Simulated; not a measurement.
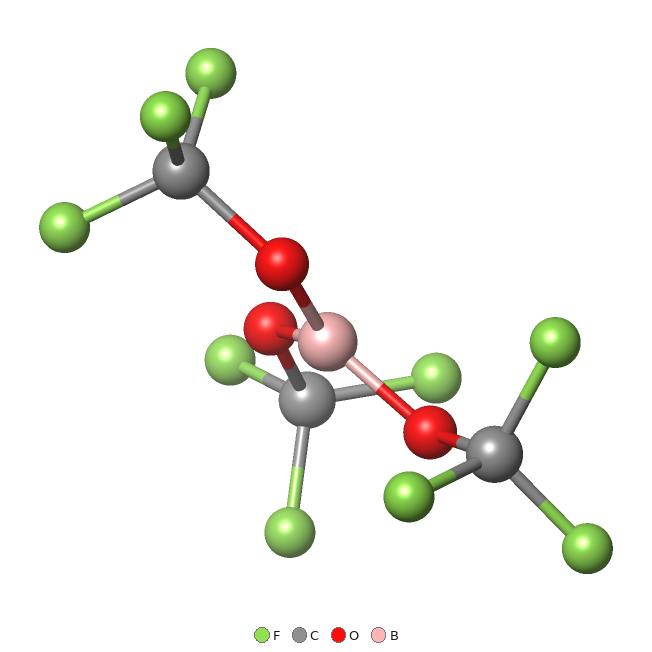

The picture shows the input geometry.

Input:

```yaml
crystal:
  periodic: [false, false, false]
  atoms:
    - {symbol: F, position_ang: [-3.035598, 0.780518, 1.522412]}
    - {symbol: C, position_ang: [-1.728862, 0.608082, 1.578355]}
    - {symbol: F, position_ang: [-1.168244, 1.739356, 1.990358]}
    - {symbol: F, position_ang: [-1.463111, -0.339422, 2.470230]}
    - {symbol: O, position_ang: [-1.296712, 0.261046, 0.340533]}
    - {symbol: B, position_ang: [-0.001386, -0.001093, 0.002671]}
    - {symbol: O, position_ang: [0.979281, 0.077886, 0.947551]}
    - {symbol: C, position_ang: [2.296899, -0.159712, 0.731190]}
    - {symbol: F, position_ang: [2.800950, 0.676347, -0.169229]}
    - {symbol: F, position_ang: [2.504965, -1.402224, 0.310831]}
    - {symbol: F, position_ang: [2.936736, 0.012639, 1.871951]}
    - {symbol: O, position_ang: [0.313284, -0.342186, -1.280056]}
    - {symbol: C, position_ang: [-0.572360, -0.452641, -2.301242]}
    - {symbol: F, position_ang: [0.094342, -0.798478, -3.385829]}
    - {symbol: F, position_ang: [-1.489349, -1.380515, -2.052229]}
    - {symbol: F, position_ang: [-1.193837, 0.697896, -2.533297]}
basis:
  gaussian: {orbitals: "6-31G*"}
hamiltonian: {xc: {name: r2SCAN}}
md: {timestep: 0.5 fs, n_steps: 50, ensemble: nvt_langevin, temperature: 1500, initial_velocities: maxwell_boltzmann, friction: 0.01, seed: 534}
```

It was started with:

```sh
dft run in.yaml --threads 11 --pin off --events-out ev --progress --plain --max-ram 120832MiB --backend cuda --devices 0, --max-vram 75GiB
```

Output (its end):

```
mean field -34368.49410521 eV, -1263.0188625645 hartree, gradient 8.0e-6 eV, S^2 0.000000; 1 other end points of the search recorded, 0 dependent functions left out
the calculation of the forces begins
reference -34368.49410997 eV, -1263.0188627393 hartree; 64, 64 occupied and 176, 176 virtual orbitals, 2171 factors
md step    50: t =    25.00 fs  T =  1257.1 K  F+E_penalty+E_count = -34368.49410521 eV  E_kin = 2.599852 eV  (50 SCF iters)
Total energy: -34368.49410997 eV, -1263.0188627393 hartree
Atom 0 at    -3.092368     0.706536     1.637708 Å, force     0.399609    -1.027946     0.486408 eV/Å
Atom 1 at    -1.755090     0.593312     1.725149 Å, force    -1.040942    -0.250843    -4.201828 eV/Å
Atom 2 at    -1.353083     1.768888     2.089577 Å, force     1.283271     1.329570    -0.179644 eV/Å
Atom 3 at    -1.269550    -0.291892     2.501581 Å, force    -0.112560    -1.775730     2.466188 eV/Å
Atom 4 at    -1.363883     0.123315     0.363548 Å, force     1.110707     0.584589     1.055184 eV/Å
Atom 5 at    -0.044282    -0.262044     0.098741 Å, force     1.577456     2.209498    -0.477609 eV/Å
Atom 6 at     0.999550    -0.105523     1.062775 Å, force    -2.729157    -0.506439    -0.682679 eV/Å
Atom 7 at     2.308797    -0.226054     0.724778 Å, force    -2.063058    -1.000061    -2.055875 eV/Å
Atom 8 at     2.632419     0.625854    -0.236046 Å, force     0.645341     0.502595    -0.516304 eV/Å
Atom 9 at     2.511048    -1.491874     0.234988 Å, force     0.635406     0.678231     0.765228 eV/Å
Atom 10 at     2.963491     0.059993     1.782038 Å, force     2.055701    -0.213774     1.870692 eV/Å
Atom 11 at     0.493261    -0.362228    -1.245074 Å, force    -2.764855     0.502699     0.091534 eV/Å
Atom 12 at    -0.466877    -0.297368    -2.276369 Å, force     1.275046    -0.939976    -1.321146 eV/Å
Atom 13 at     0.190831    -0.562064    -3.510171 Å, force    -1.177791     0.013917     2.674718 eV/Å
Atom 14 at    -1.406062    -1.221259    -1.994129 Å, force     0.251509     0.004345    -0.793633 eV/Å
Atom 15 at    -1.108716     0.857064    -2.495936 Å, force     0.654316    -0.110674     0.818766 eV/Å
Dipole moment:    -0.108621     0.020171     0.401548 e Å
```

The run converged.

Timing: the run behind this (16 atoms in its input) took 32 s on one NVIDIA H100 GPU, with 11 threads of AMD EPYC 7R13. The host was shared, and the program was a development build.
